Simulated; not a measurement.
# BClFH3OSi: what the fields show

The calculation's input:

```
crystal:
  periodic: [false, false, false]
  atoms:
    - {symbol: B, position_ang: [-1.034669, 1.091072, -0.158326]}
    - {symbol: Si, position_ang: [0.320954, -0.370326, -0.184036]}
    - {symbol: O, position_ang: [0.402630, -1.160841, 1.232069]}
    - {symbol: F, position_ang: [0.128217, -1.436083, -1.353687]}
    - {symbol: Cl, position_ang: [2.092338, 0.590027, -0.607321]}
    - {symbol: H, position_ang: [-1.596094, 1.418971, -1.158406]}
    - {symbol: H, position_ang: [-1.234221, 1.704779, 0.844636]}
    - {symbol: H, position_ang: [1.013045, -1.894700, 1.329269]}
basis:
  gaussian: {orbitals: def2-TZVPP}
hamiltonian: {xc: pbe0, dispersion: d4}
output: {orbitals: {seedname: orbitals}}
```

Command:

```sh
dft run in.yaml --threads 2 --pin off --events-out ev --progress --plain --max-ram 4352MiB
```

Geometry: PBE0-D4/def2-TZVP.

Computed with RKS PBE0-D4/def2-TZVPP.

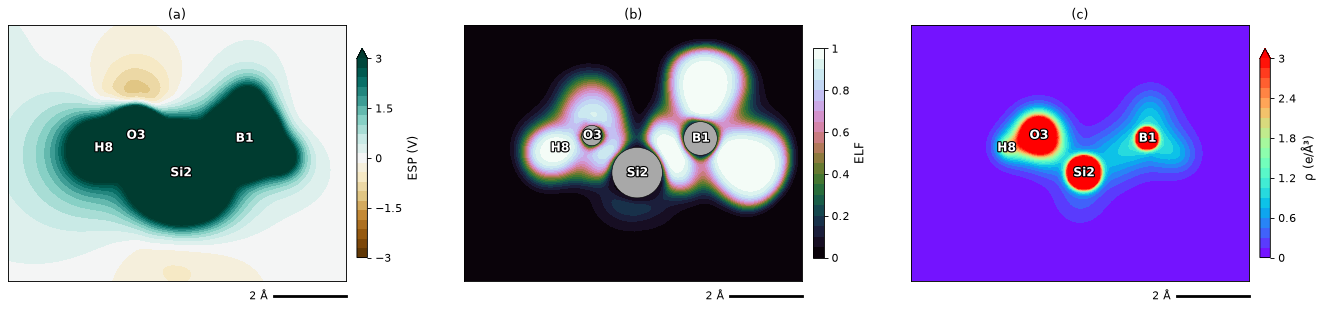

Figure 1. (a) electrostatic potential; (b) ELF; (c) electron density on the plane of atoms B1, Si2 and O3. Grey discs cover the atomic cores in the ELF map.

Q: What does the map show?

A:
- The section cuts through B, Si, O and H sites.
- Si–O (1.62 Å): ρ is about 1.2 e/Å³ halfway; the ELF peaks at about 0.90 between the atoms, as expected for a polar covalent bond.
- Si–B (1.99 Å): the density is about 0.87 e/Å³ at the midpoint; the ELF peaks at about 1 between the atoms; a shared electron pair.
- O–H (0.96 Å): ρ is about 3.8 e/Å³ halfway; the ELF climbs to about 1 towards the hydrogen, as it does in any bond to H: an ordinary covalent bond to hydrogen.
- The ELF also peaks beside O3, away from the bonds: lone-pair regions.
- In this plane, outside the dense part of the molecule, the potential is most negative (−1.1 V) near O3.

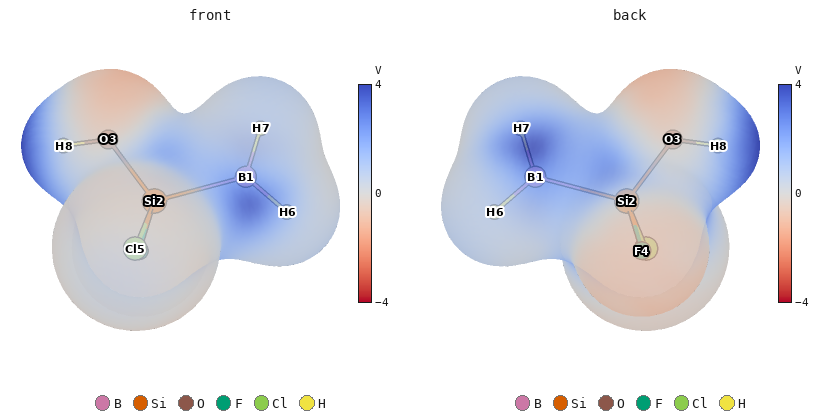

Figure 2. The electrostatic potential painted on the density surface at 0.004 e/bohr³, seen from the front and from behind; red is negative and blue positive.

Q: Which sites attract a positive test charge, and which a negative one?

A: A positive charge is drawn to the negative regions and a negative charge to the positive ones. The most negative region (about −1.0 V) lies over O3, the most positive (about +3.9 V) over B1 and H8. Cl5 shows a σ-hole: about +0.4 V at the tip opposite its bond, against about −0.2 V on its flanks. O3 is a likely acceptor of a hydrogen bond.

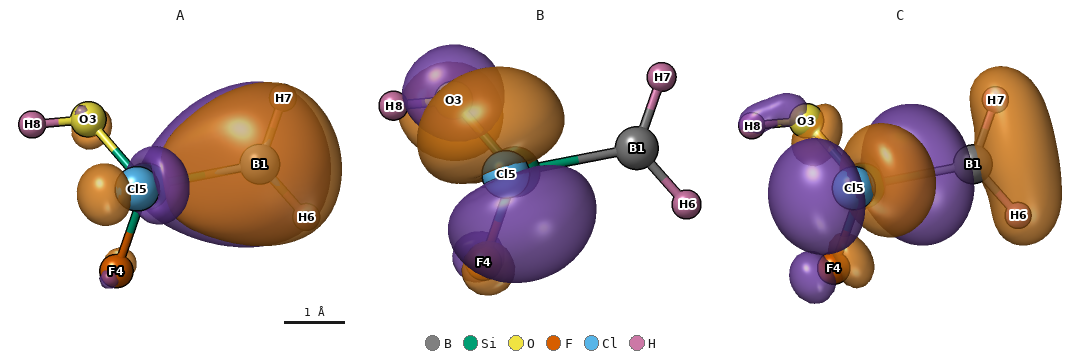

Figure 3. Three frontier orbitals at ±0.1 Å⁻³ᐟ² (orange and purple are the two phases), in no order.

Q: Which picture is the HOMO−1, the HOMO and the LUMO?

A: B is the HOMO−1 (−9.40 eV). Its weight (Hirshfeld) is mainly on Cl5 (about 70 %) and O3 (about 15 %); largely a lone pair of Cl5. C is the HOMO (−8.84 eV). By Hirshfeld shares it lies mainly on Cl5 (about 30 %), B1 (about 30 %) and Si2 (about 25 %). A is the LUMO (−2.84 eV). It lies mainly on B1 (about 65 %), Si2 (about 15 %), H6 (about 5 %) and H7 (about 5 %).

Q: What is the HOMO–LUMO gap?

A: 6.00 eV between the orbital energies.

Cost: the PBE0-D4/def2-TZVPP single point behind this (8 atoms in its input) needed 4.5 s of wall time on 2 threads of Arm Neoverse V2. The host was shared, and the program was a development build.
